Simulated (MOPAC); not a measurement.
Run report: HBr (charge +1), geometry relaxation

- system: HBr, charge +1, multiplicity 2
- method: PM6-D3, unrestricted, dispersion D3 (MOPAC 23.2.5)

The geometry was optimised with PM6-D3.

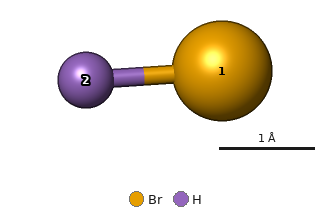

The starting structure (ball-and-stick view, seen at a tilt; atoms are numbered from 1 in the order of the input).

## Input file (calc.mop)
```
PM6-D3 UHF DISP CYCLES=300 CHARGE=1 GNORM=0.05 DOUBLET AUX(PRECISION=6) T=10M THREADS=1
optimise of BrH

Br -0.602600 1 0.213978 1 -0.316487 1
H 0.616852 1 -0.237972 1 0.323780 1
```

Hardware: 1 thread of Arm Neoverse V1, 24 GiB of memory available, shared host.

Launched with:
```bash
mopac calc.mop
```

## Log
```
MOPAC v23.2.5
PM6-D3 CALCULATION RESULTS

 *  PM6-D3     - CORRECT DISPERSION USING D3 METHOD
 *  DOUBLET    - SPIN STATE DEFINED AS A DOUBLET
 *  UHF        - UNRESTRICTED HARTREE-FOCK CALCULATION
 *
 *
 *
 *                 CHARGE ON SYSTEM = +1
 *
 *
 *
 *  THREADS=1  - MULTI-THREADING NOT USED
 *  CYCLES=    - DO A MAXIMUM OF 300 STEPS
 *  GNORM      - EXIT WHEN GRADIENT NORM DROPS BELOW 0.050
 *  AUX        - OUTPUT AUXILIARY INFORMATION
 *  DISP       - PRINT DISPERSION AND HYDROGEN BOND ENERGIES
PM6-D3 UHF DISP CYCLES=300 CHARGE=1 GNORM=0.05 DOUBLET AUX(PRECISION=6) T=10M THREADS=1
 optimise of BrH

   ATOM   CHEMICAL          X               Y               Z
  NUMBER   SYMBOL      (ANGSTROMS)     (ANGSTROMS)     (ANGSTROMS)

     1      Br         -0.60260000  *   0.21397800  *  -0.31648700  *
     2       H          0.61685200  *  -0.23797200  *   0.32378000  *

          CARTESIAN COORDINATES

    NO.       ATOM           X           Y           Z

     1        Br         -0.6026      0.2140     -0.3165
     2         H          0.6169     -0.2380      0.3238

           Empirical Formula: H Br  =     2 atoms

      MOLECULAR POINT GROUP   :   C*v

 DOUBLET STATE CALCULATION

          UHF CALCULATION, NO. OF ALPHA ELECTRONS =    4
                           NO. OF BETA  ELECTRONS =    3

          Geometry optimization using EF

          DIAGONAL MATRIX USED AS START HESSIAN
```

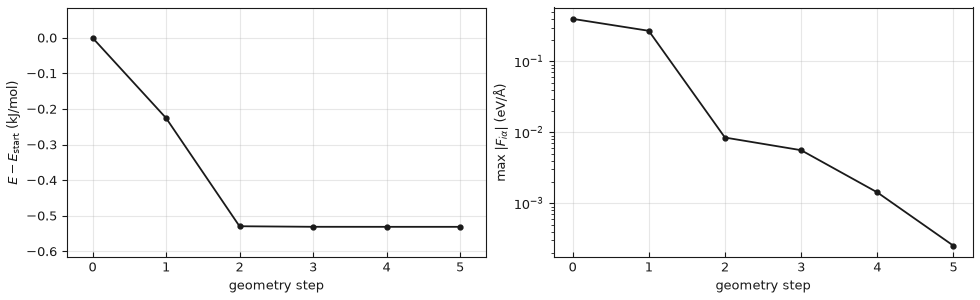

Progress of the relaxation, step by step (steps are counted from 0). After 5 geometry steps the energy has fallen by 0.53 kJ/mol. The largest force component goes from 0.4 to 0.00025 eV/Å. The largest moves after the best rigid fit, 0.012 Å, are those of Br1 and H2. Largest moves by element: Br 0.012 Å, H 0.012 Å. Among the contacts that change: Br1–H2 1.450 → 1.473 Å. (Atoms are counted from 1 in the order of the input.)

```
 CYCLE:     1 TIME:   0.008 TIME LEFT: 10.00M  GRAD.:    15.483 HEAT:  236.8584
 CYCLE:     2 TIME:   0.000 TIME LEFT: 10.00M  GRAD.:    11.005 HEAT:  236.8046
 CYCLE:     3 TIME:   0.000 TIME LEFT: 10.00M  GRAD.:     0.320 HEAT:  236.7319
 CYCLE:     4 TIME:   0.000 TIME LEFT: 10.00M  GRAD.:     0.214 HEAT:  236.7315
 CYCLE:     5 TIME:   0.000 TIME LEFT: 10.00M  GRAD.:     0.050 HEAT:  236.7315
 CYCLE:     6 TIME:   0.000 TIME LEFT: 10.00M  GRAD.:     0.011 HEAT:  236.7315

     GRADIENT =  0.01123 IS LESS THAN CUTOFF =  0.05000

 -------------------------------------------------------------------------------
 PM6-D3 UHF DISP CYCLES=300 CHARGE=1 GNORM=0.05 DOUBLET AUX(PRECISION=6) T=10M THREADS=1
 optimise of BrH

     GEOMETRY OPTIMISED USING EIGENVECTOR FOLLOWING (EF).
     SCF FIELD WAS ACHIEVED

                              PM6-D3 CALCULATION

          FINAL HEAT OF FORMATION =        236.73149 KCAL/MOL =     990.48455 KJ/MOL

          TOTAL ENERGY            =      -5335.31232 KCAL/MOL = ELECTRONIC ENERGY + CORE-CORE REPULSION
          ENERGY OF ATOMS         =       5572.04586 KCAL/MOL
                              SUM =        236.73354 KCAL/MOL
          DISPERSION ENERGY       =         -0.00206 KCAL/MOL
                              SUM =        236.73149 KCAL/MOL = FINAL HEAT OF FORMATION

          TOTAL ENERGY            =       -231.36104 EV
          ELECTRONIC ENERGY       =       -283.58623 EV
          CORE-CORE REPULSION     =         52.22519 EV
          COSMO AREA              =         60.67 SQUARE ANGSTROMS
          COSMO VOLUME            =         44.02 CUBIC ANGSTROMS

          GRADIENT NORM           =          0.01123          =       0.00794 PER ATOM
          IONIZATION POTENTIAL    =         18.595549 EV
          ALPHA SOMO LUMO (EV)    =        -19.205 -5.958
          BETA  SOMO LUMO (EV)    =        -18.596-10.738
          NO. OF ALPHA ELECTRONS  =          4
          NO. OF BETA  ELECTRONS  =          3
          MOLECULAR WEIGHT        =         80.9119         POINT GROUP:  C*v

          MOLECULAR DIMENSIONS (Angstroms)

            Atom       Atom       Distance
            H     2   Br     1     1.47312
            H     2   Br     1     0.00000
           Br     1    H     2     0.00000

          SCF CALCULATIONS        =          7

          WALL-CLOCK TIME         =      0.016 SECONDS
          COMPUTATION TIME        =      0.014 SECONDS

   ATOM   CHEMICAL          X               Y               Z
  NUMBER   SYMBOL      (ANGSTROMS)     (ANGSTROMS)     (ANGSTROMS)

     1      Br         -0.60796352  *   0.21806118  *  -0.32990349  *
     2       H          0.62221552  *  -0.24205518  *   0.33719649  *

                             CARTESIAN COORDINATES

   1   Br       -0.607963521     0.218061182    -0.329903494
   2    H        0.622215521    -0.242055182     0.337196494

           Empirical Formula: H Br  =     2 atoms

      MOLECULAR POINT GROUP   :   C*v

          ALPHA EIGENVALUES
 -33.18352 -22.57060 -20.67411 -19.20487  -5.95839  97.58146  97.62052  98.26642
  99.20648  99.44124

           BETA EIGENVALUES
 -28.69460 -21.69442 -18.59555 -10.73770  -5.79656  99.67518  99.84756 100.75819
 101.33256 101.62511

              NET ATOMIC CHARGES AND DIPOLE CONTRIBUTIONS

  ATOM NO.   TYPE          CHARGE      No. of ELECS.   s-Pop       p-Pop       d-Pop
    1         Br           0.686128        6.3139     1.97168     4.33882     0.00337
    2          H           0.313872        0.6861     0.68613
 DIPOLE           X         Y         Z       TOTAL
 POINT-CHG.     1.781    -0.666     0.966     2.133
 HYBRID        -0.199     0.074    -0.108     0.238
 SUM            1.582    -0.592     0.858     1.894

          ATOMIC ORBITAL ELECTRON POPULATIONS

     Atom    s        px        py        pz      x^2-y^2     xz        z^2       yz        xy
    1 Br   1.97168   1.41356   1.83007   1.09519   0.00077   0.00131   0.00035   0.00031   0.00062
    2  H   0.68613

                    (SZ)    =    0.500000
                    (S**2)  =    0.753565

          ATOMIC ORBITAL SPIN POPULATIONS

    Atom   Total    s     px     py     pz   x^2-y^2  xz     z^2    yz     xy
         Atomic
    1 Br  1.0381  0.009  0.146  0.108  0.775  0.000 -0.000 -0.000 -0.000  0.000
    2  H -0.0381 -0.038

 *                    *
 * JOB ENDED NORMALLY *
 *                    *

 TOTAL JOB TIME:             0.02 SECONDS

 == MOPAC DONE ==
```

## Trajectory as extended XYZ (Å, eV, eV/Å), 6 frames, from step=0 to step=5
```
2
Properties=species:S:1:pos:R:3:forces:R:3 step=0 energy=10.27115
Br   -0.6026    0.2140   -0.3165   -0.3992   0.1484  -0.2098
H     0.6169   -0.2380    0.3238    0.3992  -0.1484   0.2098
2
Properties=species:S:1:pos:R:3:forces:R:3 step=1 energy=10.26882
Br   -0.6118    0.2208   -0.3407    0.2707  -0.0995   0.1751
H     0.6261   -0.2448    0.3480   -0.2707   0.0995  -0.1751
2
Properties=species:S:1:pos:R:3:forces:R:3 step=2 energy=10.26567
Br   -0.6083    0.2182   -0.3292    0.0049  -0.0009  -0.0085
H     0.6225   -0.2422    0.3365   -0.0049   0.0009   0.0085
2
Properties=species:S:1:pos:R:3:forces:R:3 step=3 energy=10.26565
Br   -0.6081    0.2181   -0.3300    0.0056  -0.0020   0.0028
H     0.6223   -0.2421    0.3373   -0.0056   0.0020  -0.0028
2
Properties=species:S:1:pos:R:3:forces:R:3 step=4 energy=10.26565
Br   -0.6080    0.2181   -0.3299    0.0014  -0.0002   0.0006
H     0.6222   -0.2421    0.3372   -0.0014   0.0002  -0.0006
2
Properties=species:S:1:pos:R:3:forces:R:3 step=5 energy=10.26565
Br   -0.6080    0.2181   -0.3299    0.0003   0.0002   0.0000
H     0.6222   -0.2421    0.3372   -0.0003  -0.0002   0.0000
```

## Results in brief

- outcome: converged
- total energy: −8.502361 hartree
- dispersion energy: −0.000003 hartree
- heat of formation: 236.73 kcal/mol
- basis functions: 10
- largest force: 0.000 eV/Å
- ⟨S²⟩: 0.754
- peak memory: 0.076 GiB

## Notes

MOPAC's energies along a path are heats of formation.
